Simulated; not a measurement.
# GeSe (model cell, started as zinc blende), mode at q = (0, -0.5, -0.5) of 70.2i cm⁻¹, pattern of space group no. 31: energy from the parent against largest atomic shift, fitted and tested on a withheld row

System: GeSe (model cell, started as zinc blende), mode at q = (0, -0.5, -0.5) of 70.2i cm⁻¹, pattern of space group no. 31, 2 Ge and 2 Se in the cell. Cell as run: a = 4.406, b = 4.406, c = 6.232 Å, angles 90.0, 90.0, 90.0°, 4 atoms. From the study “GeSe (model cell, started as zinc blende): following an unstable mode”.

Method: DFT PBEsol, scalar-relativistic, plane waves, PAW. Settings shared by all rows: cutoff 420 eV. Each path keeps the symmetry of its pattern, so a lower phase may lie along a pattern not tried. A phonon run warned that its eigensolver left some bands unconverged in a pass. The starting cell was built on a prototype and not taken from a measurement, so the phase need not exist.

Results; the value marked ? is withheld:

| largest atomic shift (Å) | energy from the parent (meV/atom) |
| --- | --- |
| 0 | 0.00 |
| 0.04 | -0.51 |
| 0.08 | -2.01 |
| 0.14 | ? |
| 0.22 | -11.15 |
| 0.32 | -14.42 |
| 0.45 | -3.80 |
| 0.6 | 42.07 |

Q: What energy from the parent should the row at largest atomic shift = 0.14 Å hold? Fit a suitable law to the other rows.

**Law.** Measured from the parent, where it is zero, the energy is expanded in even powers of the amplitude, as for a mode whose two signs are alike. In symbols, E = c2 u² + c4 u⁴ + c6 u⁶, with energy from the parent in meV/atom.

**Fit.** Least squares on 6 rows gives c2 = -303.652, c4 = 1718.82 and c6 = -1529.99.

| largest atomic shift (Å) | computed | fit | computed − fit |
| --- | --- | --- | --- |
| 0.04 | -0.51 | -0.481 | -0.029 |
| 0.08 | -2.01 | -1.873 | -0.137 |
| 0.22 | -11.15 | -10.844 | -0.306 |
| 0.32 | -14.42 | -14.714 | 0.294 |
| 0.45 | -3.80 | -3.712 | -0.088 |
| 0.6 | 42.07 | 42.061 | 0.009 |

The quadratic term is negative, so the parent is unstable along this mode; the fit's minimum lies at u = 0.32 Å, 14.7 meV/atom down.

**Prediction.** At largest atomic shift = 0.14 Å the law predicts -5.303 meV/atom. The computed value is -5.68 meV/atom, 0.377 below the prediction. The row lies between fitted rows, so this is an interpolation. The miss is 2 times the rms residual of the fit, 0.186.

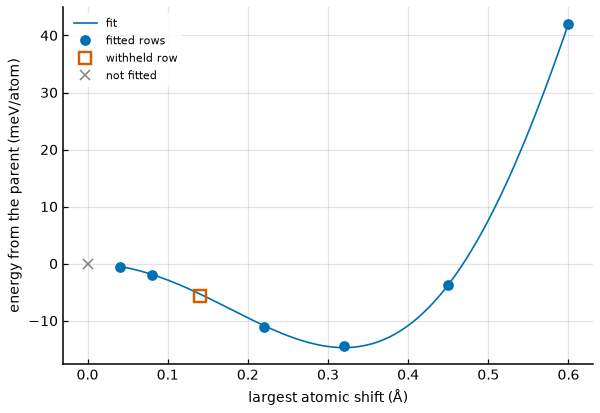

The rows, the fitted law and the withheld row.

Measured cost of this study's runs, whether or not they are used above (PBEsol, GeSe, cutoff 420 eV), all on 4 threads of Arm Neoverse N1, shared host:

| run | atoms | k-mesh | q-mesh | runs | wall time |
| --- | --- | --- | --- | --- | --- |
| SCF | 2 | 6×6×6 | – | 1 | 1.4 s |
| cell relaxation | 2 | 10×10×10 | – | 1 | 13 s |
| cell relaxation | 2 | 12×12×12 | – | 1 | 13 s |
| DFPT phonons | 2 | 12×12×12 | – | 1 | 32 s |
| DFPT phonons | 2 | 12×12×12 | 4×4×4 | 1 | 14 min |
| SCF | 4 | 8×8×6 | – | 8 | 9 to 17 s each |

[Hosts, paths, dates, database ids (printed as entryN), source tags and the programs' standing remarks are cut or masked in the printed files.]
